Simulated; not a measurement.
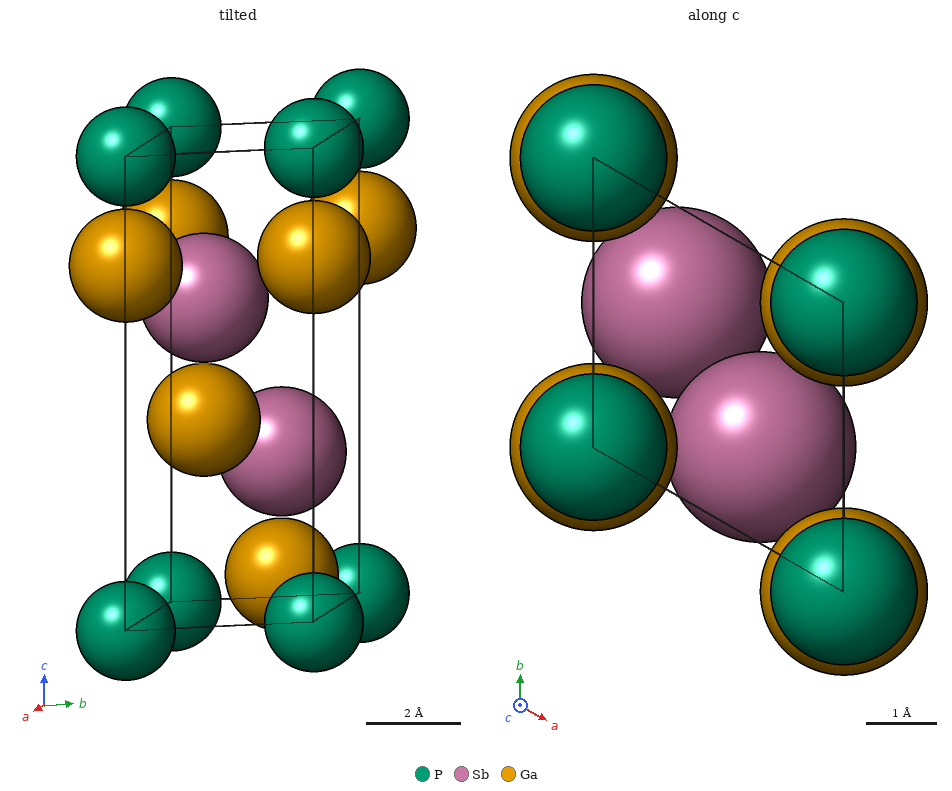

Crystal structure, space-filling style, seen slightly off an axis and along the c axis. The frame is the conventional unit cell; atoms at its boundary are shown with their periodic copies.

Ga₃Sb₂P, space group P3m1 (No. 156), a = 4.187 Å, b = 4.187 Å, c = 10.245 Å, α = 90.00°, β = 90.00°, γ = 120.00°. The model was built from a structure type filled with these elements by a generator (whether the compound takes this form wasn't checked). Earlier steps of the study may have refined or changed the cell and positions. A calculation with the program used it as input.

This one geometry was computed with an electronic-structure code (DFT, plane waves, PAW) at three levels of theory: PBE, PBE with spin-orbit coupling and r2SCAN. It was relaxed beforehand with r2SCAN.

> Which level gives the highest pressure at this volume, and what does that say about its equilibrium volume?

Highest: PBE (2.0 GPa) and PBE with spin-orbit coupling (2.0 GPa), which points to the largest equilibrium volume. Lowest, with the smallest volume: r2SCAN (-0.1 GPa). Levels within 0.5 GPa of each other can't be told apart.

> How does the band gap change with the level of theory?

PBE: a metal; r2SCAN: a metal; PBE with spin-orbit coupling: a gap of 0.05 eV, indirect.

> Collect the results in a table.

| level | cutoff (eV) | k-mesh of the run's cell | gap (eV) | pressure (GPa) |
| --- | --- | --- | --- | --- |
| PBE | 420 | 12×12×4 | metal | 2.0 |
| PBE with spin-orbit coupling | 420 | 12×12×4 | 0.05 | 2.0 |
| r2SCAN | 500 | 12×12×4 | metal | -0.1 |

Gaps are taken on the k-mesh, the band path or extra points of each run.

Run times: 3 timed runs behind this (inputs of 6 atoms) took 20 s to 1.8 min of wall time each, on 4 threads of Arm Neoverse V2. Of these: PBE band structure, 20 s; r2SCAN single point, 26 s. Launch command: `dft run input.yaml --threads 4 --pin off --max-ram 6451MiB --backend cpu --events-out ev --progress --plain --runs-dir out`. This isn't a like-for-like benchmark. The hosts were shared with other jobs. The program was a development build.
